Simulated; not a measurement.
# Structure: 2H-MoSTe bilayer, 3R (AB)

2H-MoSTe bilayer, 3R (AB); a = 3.359 Å in the plane. The picture shows the structure after relaxing cell and atoms with r²SCAN with D4 dispersion.

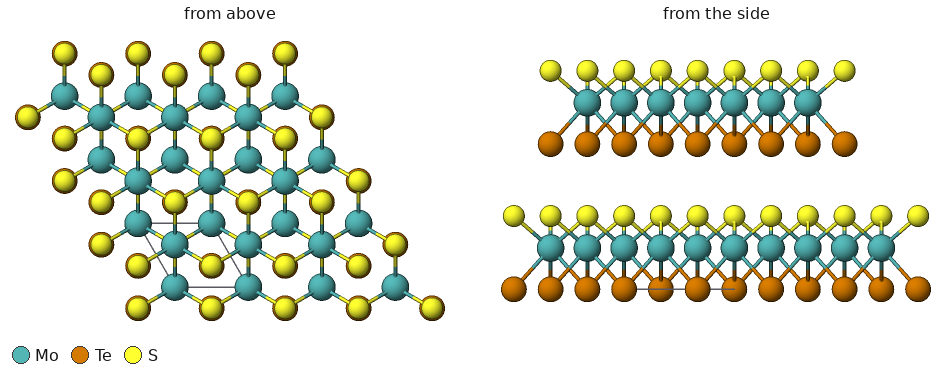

Two layers lie on one another. The gap between them, from the highest nuclei of one to the lowest of the next, measures 3.29 Å, and no bonds cross it. The closest atoms on its two sides are 3.82 Å apart. Around each Mo lie three Te and three S, at the corners of a distorted trigonal prism, 2.43–2.71 Å away. Seen from above, the lower neighbours of Mo hide right under the upper ones, as in any trigonal prism that stands upright.

Run time: 3.4 min on 4 threads of Intel Xeon Platinum 8375C at 2.90GHz (Ice Lake), shared host (cell relaxation, r2SCAN-D4, TeMoS, 6 atoms, k-mesh 12×12×1, cutoff 500 eV).
